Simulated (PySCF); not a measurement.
# C8H12O: what the fields show

```tsv
atom	x (Å)	y (Å)	z (Å)
O	0.5536	-2.6793	1.3005
C	0.2687	-1.6837	0.6805
C	1.0811	-1.2254	-0.5068
C	1.8884	0.0219	-0.1444
C	1.1986	1.3513	-0.1182
C	-0.0482	1.7775	-0.2706
C	-1.3951	1.1553	-0.5230
C	-1.6955	-0.2959	-0.1224
C	-0.8879	-0.7999	1.0765
H	1.7724	-2.0290	-0.7685
H	0.4521	-1.0106	-1.3680
H	2.7040	0.1157	-0.8696
H	2.3637	-0.1330	0.8311
H	1.9305	2.1350	0.0568
H	-0.1578	2.8571	-0.2234
H	-1.6178	1.2800	-1.5886
H	-2.1063	1.7949	0.0089
H	-2.7578	-0.3468	0.1249
H	-1.5507	-0.9686	-0.9686
H	-1.5170	-1.3669	1.7649
H	-0.4789	0.0505	1.6278
```

Geometry: GFN2-xTB.

Computed with PBE0/pcSseg-1, SCF density, gas phase, non-relativistic in PySCF 2.14.0.

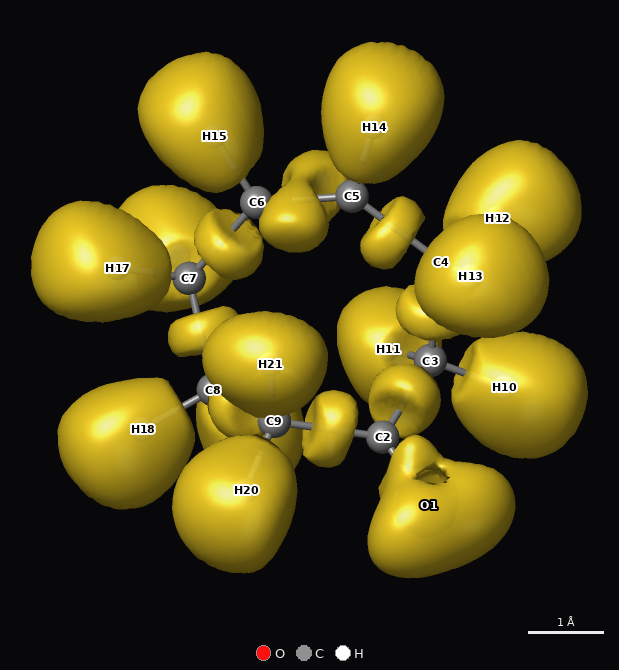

Figure 1. Isosurface of the ELF at 0.75 (yellow), seen across its widest extent. Core shells and regions of very low density are left out.

What do the ELF domains correspond to?

Answer. The ELF exceeds this value in eight regions between bonded C–C atoms (shared pairs), twelve regions around hydrogen nuclei and one region on O in which the atom's valence shell and bonds are merged. Along the contacts the grid gives the following. C–O (1.21 Å): the ELF peaks at about 0.85 between the atoms; a short, multiple covalent bond. C–C (1.33 Å): the ELF peaks at about 0.95 between the atoms; a multiple bond.

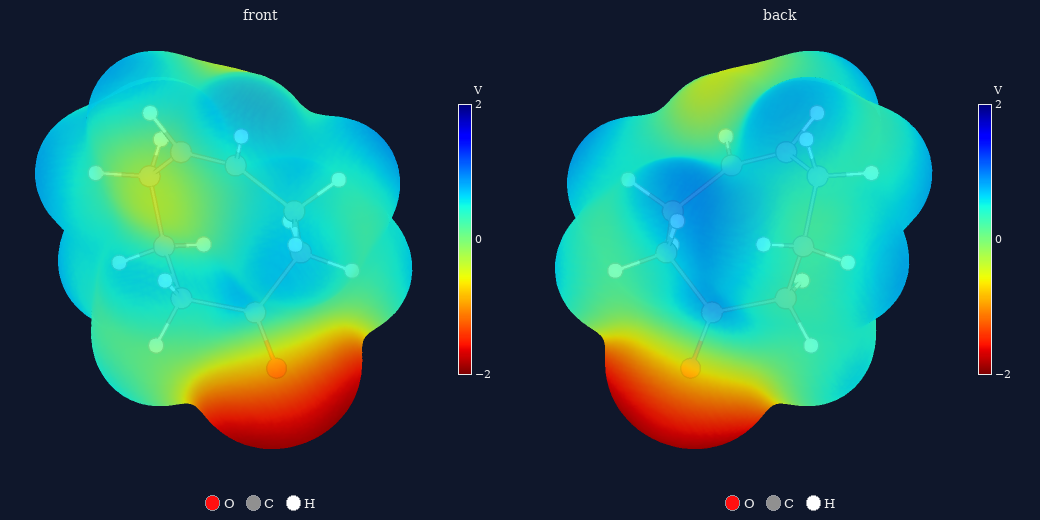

Figure 2. The electrostatic potential painted on the density surface at 0.002 e/bohr³, seen from the front and from behind; red is negative and blue positive.

Which sites attract a positive test charge, and which a negative one?

Answer. A positive charge is drawn to the negative regions and a negative charge to the positive ones. The most negative region (about −1.8 V) lies over O1, the most positive (about +0.9 V) over H11 and H19. O1 is a likely acceptor of a hydrogen bond.

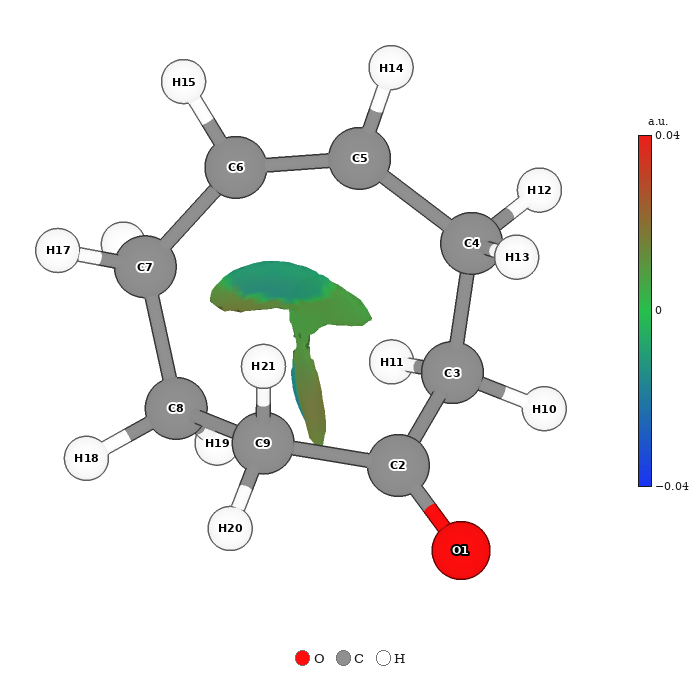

Figure 3. Non-covalent interaction (NCI) plot: the surface where the reduced density gradient is 0.5, for densities under 0.05 a.u., coloured by sign(λ₂)ρ; seen across its widest extent.

Which non-covalent interactions does the plot reveal?

Answer. Between H11 and C3 on one side and H19 and C8 on the other: a weak contact, attractive (blue-green) on one side and crowded (olive to red) on the other; between H21 and C9 on one side and C6 and C5 on the other: a weak contact (green).

The PBE0/pcSseg-1 NMR shielding run behind this (21 atoms in its input) took 36 s (wall time) on one thread of Intel Xeon 6975P-C, with a peak memory of 0.99 GiB. The host was shared with other jobs.
